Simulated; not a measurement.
# Pd: single-point calculation

- system: Pd (Fm-3m, 8 atoms in the cell)
- method: DFT, PBEsol, all-electron LAPW, scalar-relativistic, no spin polarisation

The structure was built on a prototype by a generator; it need not be a known phase. It belongs to a series of runs on one base structure; here: ground state by LAPW. Figures and captions count atoms from 1; the log counts them from 0 in places.

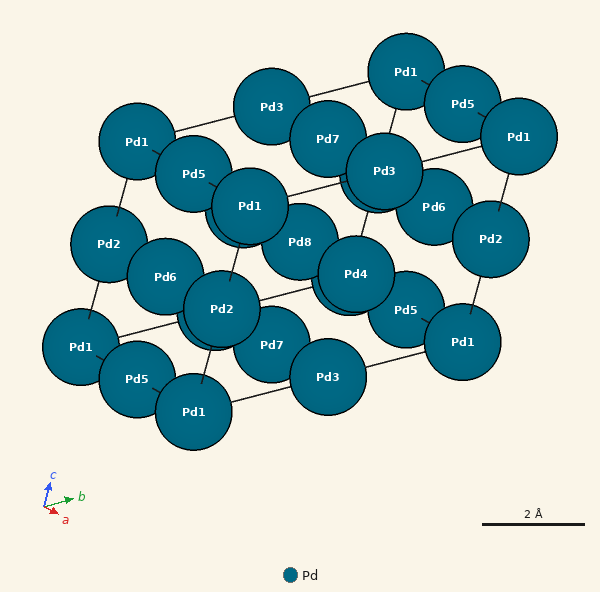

Fig. 1: The structure (spheres-only view of the cell of the calculation, seen slightly off an axis; atoms are numbered from 1 in the order of the input). An atom can appear more than once, as a periodic image.

### Input file
```yaml
crystal:
  lattice:
    - [0.0, 3.9469666398, 3.9469666398]
    - [3.9469666398, 0.0, 3.9469666398]
    - [3.9469666398, 3.9469666398, 0.0]
  atoms:
    - { symbol: Pd, position: [0.0, 0.0, 0.0] }
    - { symbol: Pd, position: [0.0, 0.0, 0.5] }
    - { symbol: Pd, position: [0.0, 0.5, 0.0] }
    - { symbol: Pd, position: [0.0, 0.5, 0.5] }
    - { symbol: Pd, position: [0.5, 0.0, 0.0] }
    - { symbol: Pd, position: [0.5, 0.0, 0.5] }
    - { symbol: Pd, position: [0.5, 0.5, 0.0] }
    - { symbol: Pd, position: [0.5, 0.5, 0.5] }
kpoints:
  mp_grid: { grid: [6, 6, 6] }
scf:
  occupations: { method: fermi_dirac, width: 0.0816 }
hamiltonian:
  xc: pbesol
  pseudopotentials: { kind: all_electron, lapw: { basis_error: 0.001 } }
output:
  forces: true
  stress: true
  eigenvalues: true
```

Launched with:
```bash
dft run input.yaml --threads 2 --pin off --max-ram 5120MiB --backend cpu --events-out ev --progress --plain --runs-dir out
```

### Output
```
LAPW: plane waves up to 8.234 Å⁻¹, error target 1.0e-3 eV per atom; small_component_spin mean_spin; Pd in spheres of 1.395 Å, 28 of its electrons in bands, Dirac shells [] (how accurate: hamiltonian.pseudopotentials.lapw.basis_error, Limitations)
Engine: dft, x86_64-unknown-linux-gnu
Pseudopotentials: kind: all_electron
Pseudopotential: Pd, LAPW, valence charge 28, lapw/all_electron/scalar/gaussian/Pd, Koelling and Harmon's equation, gaussian nucleus
Functional definition: PBEsol
  exchange = pbesol_x
  correlation = pbesol_c
Crystal: 8 atoms, lattice volume = 122.976 Å³
Basis set: ecut = 258.31924166300365 eV, 1211 PW (Γ), exchange–correlation at level 2
Bands: 135, of which v1, the nominal top of the filled ones, is band 112 counted from 1 (111 counted from 0)
Symmetry: 384 space group operations
Space group: Fm-3m (ITA 225), of the structure as read, at distance tolerance 5.0e-5 Å
k-points: 16 of 216
Non-local potential: Pd, projectors of the file, none
Initial density: superposition of atomic densities (chi_scale 0.1, normalization cell)
Initial wavefunctions: plane waves of lowest kinetic energy (no species holds an atomic orbital)
Functional: x = pbesol(κ = 0.804, μ = 0.12345679012345678), c = pbesol(β = 0.046)
iter 1 solved again at ethr=8.29e-4 eV; its pass at ethr=1.00e-1 eV (dr2=1.86e0 eV) is discarded
SCF iter   1: F=—  HF=-1097932.789174 eV  |F-HF|=—  |Δ(HF+E_count)|=         —  Δρ=5.12e-2  dr2=1.86e0  ethr=8.29e-4  ⟨swp⟩=2.0  Hψ=13504  notcnv=0
preconditioner: auto → LDOS  [metal: Δε(μ)=0.002 eV  Ē_g=10.748 eV  σ=0.082 eV  W_gap=0.01  n_scr=58 (ndim 8)  ℏωp=29.9 eV  f_vac=0.011  D(μ)=16.19/eV (n_scr^D=258)  β→1.0]
SCF iter   2: F=—  HF=-1097942.903006 eV  |F-HF|=—  |Δ(HF+E_count)|=    1.01e1  Δρ=3.52e-2  dr2=8.72e-1  ethr=8.29e-4  ⟨swp⟩=3.0  Hψ=6598  notcnv=0
preconditioner: auto → Kerker (q_TF=auto, 3.015 Å⁻¹)  [metal: Δε(μ)=0.012 eV  Ē_g=12.431 eV  σ=0.082 eV  W_gap=0.04  n_scr=58 (ndim 8)  ℏωp=29.9 eV  f_vac=0.000  D(μ)=15.37/eV (n_scr^D=228)  β→0.5]
iter 3 solved again at ethr=4.15e-6 eV; its pass at ethr=3.89e-4 eV (dr2=9.30e-3 eV) is discarded
SCF iter   3: F=—  HF=-1097925.095532 eV  |F-HF|=—  |Δ(HF+E_count)|=    1.78e1  Δρ=5.83e-3  dr2=9.29e-3  ethr=4.15e-6  ⟨swp⟩=2.1  Hψ=11099  notcnv=0
SCF iter   4: F=—  HF=-1097923.964884 eV  |F-HF|=—  |Δ(HF+E_count)|=    1.13e0  Δρ=3.77e-3  dr2=1.54e-2  ethr=4.15e-6  ⟨swp⟩=3.0  Hψ=7078  notcnv=0
SCF iter   5: F=—  HF=-1097923.963333 eV  |F-HF|=—  |Δ(HF+E_count)|=         —  Δρ=1.77e-3  dr2=4.26e-3  ethr=4.15e-6  ⟨swp⟩=2.2  Hψ=6271  notcnv=0
the basis was enlarged: its passes take 796.3 KiB over the memory plan, 2 of 2 planned eigensolver slots
SCF iter   6: F=—  HF=-1097923.963691 eV  |F-HF|=—  |Δ(HF+E_count)|=   3.57e-4  Δρ=3.85e-4  dr2=1.68e-4  ethr=1.90e-6  ⟨swp⟩=2.0  Hψ=6266  notcnv=0
SCF iter   7: F=—  HF=-1097923.963678 eV  |F-HF|=—  |Δ(HF+E_count)|=   1.28e-5  Δρ=8.95e-5  dr2=7.36e-6  ethr=7.49e-8  ⟨swp⟩=2.0  Hψ=6266  notcnv=0
SCF iter   8: F=—  HF=-1097923.963672 eV  |F-HF|=—  |Δ(HF+E_count)|=   5.53e-6  Δρ=2.58e-5  dr2=5.71e-7  ethr=3.28e-9  ⟨swp⟩=2.0  Hψ=6266  notcnv=0
SCF iter   9: F=-1097923.963672 eV  HF=-1097923.963672 eV  |F-HF|=1.12e-8  |Δ(HF+E_count)|=   7.68e-8  Δρ=3.82e-6  dr2=1.44e-8  ethr=2.55e-10  ⟨swp⟩=2.0  Hψ=6266  notcnv=0
SCF 1 converged in 9 iterations: F = -1097923.963672 eV  dr2 = 1.44e-8
```

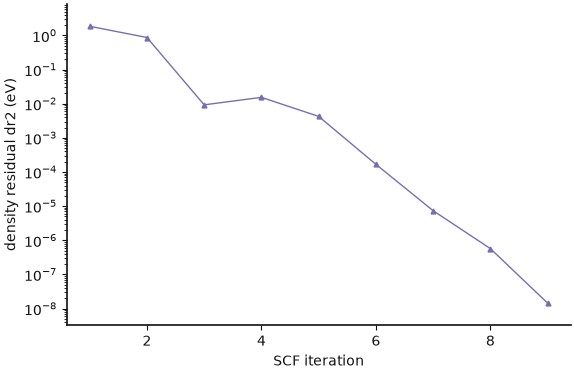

Fig. 2: Convergence of the self-consistent field: density residual dr2 against the SCF iteration. The residual falls almost steadily, with no more than small rises.

```
SCF converged after 9 iterations
Free energy (F): -1097923.963672 eV
Harris-Foulkes:  -1097923.963672 eV  (|F-HF|=1.12e-8)
Internal energy: -1097923.585593 eV  (E = F + TS)
E sigma→0 (E₀):  -1097923.774633 eV
Entropy (-TS):   -0.378079 eV (-47.260 meV/atom)
Fermi energy:    20.183866 eV
--- Per-component energies (eV) ---
  E_band       = -25344.890106
  E_kinetic    = 1145705.082781
  E_xc         = -30839.216735
  E_electrostatic = -2212789.451639  (all electrons and nuclei)
  E_smearing   = -0.378079  (= −TS)
  E_closure    = 0.000000  (closes the sum)
  E_atoms      = -1097888.382565  (free atoms, spherical and without spin; not in F)
  Σ components = -1097923.963672   (vs F -1097923.963672, Δ=0.00e0)
  Basis errors (estimates in eV, not in F): energy 2.1e-4 per atom: plane waves 1.7e-4 (1.2e-4 summed), levels above the bands 1.5e-82, relativity 2.6e-8, radial functions 4.0e-5, core shells 3.5e-8; eigenvalues (radial functions only) 8.7e-7; not estimated: angular momenta, meshes, grids; target (lapw.basis_error) 1.0e-3; muffin-tin radii Pd 1.395 Å
--- Forces (eV/Å), atoms counted from 1 ---
  atom   1  Pd    -0.00000000     0.00000000    -0.00000000
  atom   2  Pd     0.00000000     0.00000000    -0.00000000
  atom   3  Pd     0.00000000    -0.00000000     0.00000000
  atom   4  Pd     0.00000000     0.00000000     0.00000000
  atom   5  Pd     0.00000000    -0.00000000     0.00000000
  atom   6  Pd     0.00000000     0.00000000    -0.00000000
  atom   7  Pd     0.00000000    -0.00000000     0.00000000
  atom   8  Pd     0.00000000    -0.00000000    -0.00000000
  max |Σ_I F_I| component: 4.09e-30 eV/Å
--- Stress (GPa, compression-positive) ---
       -9.659872      -0.000000      -0.000000
       -0.000000      -9.659872       0.000000
       -0.000000       0.000000      -9.659872
  P = ⅓ Tr σ = -9.6599 GPa (-96.599 kbar)
--- Band table (eV; the first three rows and the last of 16) ---
  k-point 0: bands = ["-304.1156", "-304.1156", "-304.1156", "-304.1156", "-304.1156", "-304.1156", "-304.1156", "-304.1156", "-304.1156", "-304.1156", "-304.1156", "-304.1156", "-304.1156", "-304.1156", "-304.1156", "-304.1156", "-304.1156", "-304.1156", "-304.1156", "-304.1156", "-304.1156", "-304.1156", "-304.1156", "-304.1156", "-304.0934", "-304.0934", "-304.0934", "-304.0934", "-304.0934", "-304.0934", "-304.0934", "-304.0934", "-304.0934", "-304.0934", "-304.0934", "-304.0934", "-304.0934", "-304.0934", "-304.0934", "-304.0934", "-63.7603", "-63.7149", "-63.7149", "-63.7149", "-63.7149", "-63.7000", "-63.7000", "-63.7000", "-29.6642", "-29.6642", "-29.6642", "-29.6642", "-29.6453", "-29.6453", "-29.6453", "-29.4419", "-29.4419", "-29.4419", "-29.4419", "-29.4419", "-29.4419", "-29.3596", "-29.3596", "-29.3596", "-29.3596", "-29.3596", "-29.3596", "-29.3596", "-29.3596", "-29.3080", "-29.3080", "-29.3080", "13.2523", "15.0933", "15.0933", "15.0933", "15.1479", "15.1479", "15.1479", "15.1479", "15.3650", "15.3650", "15.3650", "17.4696", "17.4696", "17.4696", "17.4696", "17.4696", "17.4696", "17.4696", "17.4696", "17.5070", "17.5070", "17.5070", "19.0342", "19.0342", "20.1396", "20.1396", "20.1396", "20.1611", "20.1611", "20.1611", "20.1611", "20.1611", "20.1611", "20.1611", "20.1611", "20.4526", "20.4526", "20.4526", "20.4526", "20.4526", "20.4526", "21.1892", "21.1892", "21.1892", "21.1892", "23.4344", "23.4344", "23.4344", "27.1223", "27.1223", "27.1223", "27.1223", "30.4664", "30.4664", "30.4664", "33.0357", "33.0357", "33.0357", "33.0357", "33.0357", "33.0357", "36.4873", "36.4873"]
  k-point 1: bands = ["-304.1156", "-304.1156", "-304.1156", "-304.1156", "-304.1156", "-304.1156", "-304.1156", "-304.1156", "-304.1156", "-304.1156", "-304.1156", "-304.1156", "-304.1156", "-304.1156", "-304.1156", "-304.1156", "-304.1156", "-304.1156", "-304.1156", "-304.1156", "-304.1156", "-304.1156", "-304.1156", "-304.1156", "-304.0934", "-304.0934", "-304.0934", "-304.0934", "-304.0934", "-304.0934", "-304.0934", "-304.0934", "-304.0934", "-304.0934", "-304.0934", "-304.0934", "-304.0934", "-304.0934", "-304.0934", "-304.0934", "-63.7572", "-63.7180", "-63.7139", "-63.7139", "-63.7139", "-63.7010", "-63.7010", "-63.7010", "-29.6541", "-29.6541", "-29.6541", "-29.6407", "-29.6336", "-29.6336", "-29.6336", "-29.4497", "-29.4497", "-29.4497", "-29.4364", "-29.4364", "-29.4364", "-29.3743", "-29.3743", "-29.3743", "-29.3652", "-29.3652", "-29.3652", "-29.3562", "-29.3562", "-29.3322", "-29.3115", "-29.3115", "13.4942", "15.1871", "15.2290", "15.2290", "15.2290", "15.3110", "15.3110", "15.3110", "15.4910", "15.4910", "15.4910", "17.3475", "17.3475", "17.3475", "17.4262", "17.5236", "17.5236", "17.5873", "17.5873", "17.6177", "17.6177", "17.6177", "18.9981", "18.9981", "19.2407", "19.2407", "19.2407", "19.8983", "19.8983", "19.8983", "19.9629", "19.9629", "19.9629", "20.0001", "20.0001", "20.1717", "20.1717", "20.1717", "20.1862", "20.3711", "20.3711", "20.3711", "22.0966", "22.0966", "22.0966", "23.6497", "23.6497", "23.6497", "27.3008", "27.3008", "27.3008", "28.4773", "30.9402", "30.9402", "30.9402", "32.3253", "32.3253", "32.3253", "33.5096", "33.5096", "33.5096", "36.6152", "36.6152"]
  k-point 2: bands = ["-304.1156", "-304.1156", "-304.1156", "-304.1156", "-304.1156", "-304.1156", "-304.1156", "-304.1156", "-304.1156", "-304.1156", "-304.1156", "-304.1156", "-304.1156", "-304.1156", "-304.1156", "-304.1156", "-304.1156", "-304.1156", "-304.1156", "-304.1156", "-304.1156", "-304.1156", "-304.1156", "-304.1156", "-304.0934", "-304.0934", "-304.0934", "-304.0934", "-304.0934", "-304.0934", "-304.0934", "-304.0934", "-304.0934", "-304.0934", "-304.0934", "-304.0934", "-304.0934", "-304.0934", "-304.0934", "-304.0934", "-63.7490", "-63.7263", "-63.7112", "-63.7112", "-63.7112", "-63.7037", "-63.7037", "-63.7037", "-29.6286", "-29.6286", "-29.6286", "-29.6091", "-29.6091", "-29.6091", "-29.5763", "-29.4632", "-29.4632", "-29.4632", "-29.4214", "-29.4214", "-29.4214", "-29.4120", "-29.4120", "-29.4120", "-29.3982", "-29.3803", "-29.3803", "-29.3803", "-29.3468", "-29.3468", "-29.3209", "-29.3209", "14.1535", "15.2193", "15.5447", "15.5447", "15.5447", "15.6858", "15.6858", "15.6858", "15.9036", "15.9036", "15.9036", "17.0607", "17.0607", "17.0607", "17.2841", "17.6601", "17.6601", "17.7503", "17.7503", "18.0422", "18.0422", "18.0422", "18.1642", "18.1642", "18.1642", "18.5268", "18.8153", "18.8153", "18.8153", "18.9746", "18.9746", "19.3943", "19.3943", "19.3943", "19.6007", "19.6007", "20.2012", "20.2012", "20.2012", "20.2965", "20.2965", "20.2965", "23.1278", "23.1278", "23.1278", "23.8617", "23.8617", "23.8617", "27.9188", "27.9188", "27.9188", "30.6006", "30.6006", "30.6006", "31.2212", "32.5107", "32.5107", "32.5107", "34.7846", "34.7846", "34.7846", "36.1837", "36.1837"]
  k-point 15: bands = ["-304.1156", "-304.1156", "-304.1156", "-304.1156", "-304.1156", "-304.1156", "-304.1156", "-304.1156", "-304.1156", "-304.1156", "-304.1156", "-304.1156", "-304.1156", "-304.1156", "-304.1156", "-304.1156", "-304.1156", "-304.1156", "-304.1156", "-304.1156", "-304.1156", "-304.1156", "-304.1156", "-304.1156", "-304.0934", "-304.0934", "-304.0934", "-304.0934", "-304.0934", "-304.0934", "-304.0934", "-304.0934", "-304.0934", "-304.0934", "-304.0934", "-304.0934", "-304.0934", "-304.0934", "-304.0934", "-304.0934", "-63.7281", "-63.7281", "-63.7226", "-63.7226", "-63.7075", "-63.7075", "-63.7020", "-63.7020", "-29.5700", "-29.5700", "-29.5568", "-29.5568", "-29.5371", "-29.5371", "-29.5329", "-29.5329", "-29.5021", "-29.5021", "-29.5007", "-29.5007", "-29.4232", "-29.4232", "-29.4176", "-29.4176", "-29.3865", "-29.3865", "-29.3865", "-29.3865", "-29.3640", "-29.3640", "-29.3528", "-29.3528", "15.6403", "15.6403", "16.1679", "16.1679", "16.2760", "16.2760", "16.4376", "16.4376", "16.5473", "16.5473", "16.6816", "16.6816", "16.8949", "16.8949", "16.9103", "16.9103", "17.0033", "17.0033", "17.0145", "17.0145", "17.3893", "17.3893", "17.8277", "17.8277", "18.6848", "18.6848", "18.7119", "18.7119", "18.7491", "18.7491", "18.7505", "18.7505", "18.9414", "18.9414", "19.0349", "19.0349", "19.5195", "19.5195", "19.9368", "19.9368", "20.1541", "20.1541", "21.0259", "21.0259", "24.1658", "24.1658", "26.5534", "26.5534", "29.3491", "29.3491", "30.7793", "30.7793", "30.7990", "30.7990", "31.3719", "31.3719", "33.5232", "33.5232", "33.8718", "33.8718", "34.5752", "34.5752", "35.8521"]
```

### Key numbers

```json
{"quantity": "outcome", "value": "converged"}
{"quantity": "space group (tolerance 0.01 Å)", "value": "Fm-3m (225)"}
{"quantity": "electrons in bands (core shells apart)", "value": "224"}
{"quantity": "free energy", "value": "−1097923.9637 eV"}
{"quantity": "Fermi energy", "value": "20.184 eV"}
{"quantity": "pressure", "value": "−9.66 GPa"}
{"quantity": "largest force (length of the vector)", "value": "under 0.001 eV/Å"}
{"quantity": "hardware", "value": "2 threads of AMD EPYC (Zen 3), 32 GiB of memory available, shared host"}
{"quantity": "wall time", "value": "49 s (CPU time 95 s)"}
{"quantity": "peak memory", "value": "1 GiB"}
```

### Notes

The cell is under a tension of 9.7 GPa at this level, so it is not at its equilibrium volume.
